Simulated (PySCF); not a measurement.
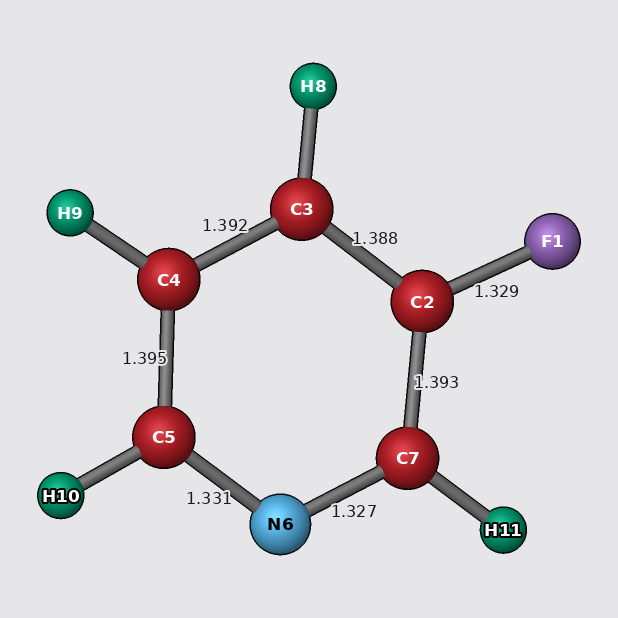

The numbers beside the sticks are distances in Å. Sticks don't show bond order. The computed structure is the end point of a PBE0-D3(BJ)/def2-SVP optimisation. No frequency run is at hand to confirm it as a minimum.

Q: Which of the marked bonds are single, double, triple or aromatic?

A: F1–C2 single; C2–C3 aromatic; C2–C7 aromatic; C3–C4 aromatic; C4–C5 aromatic; C5–N6 aromatic; N6–C7 aromatic.

Q: Write the SMILES.

A: Fc1cccnc1

Cost: the PBE0-D3(BJ)/def2-SVP geometry optimisation behind this (11 atoms in its input) took 29 s (wall time) on one thread (processor not recorded).
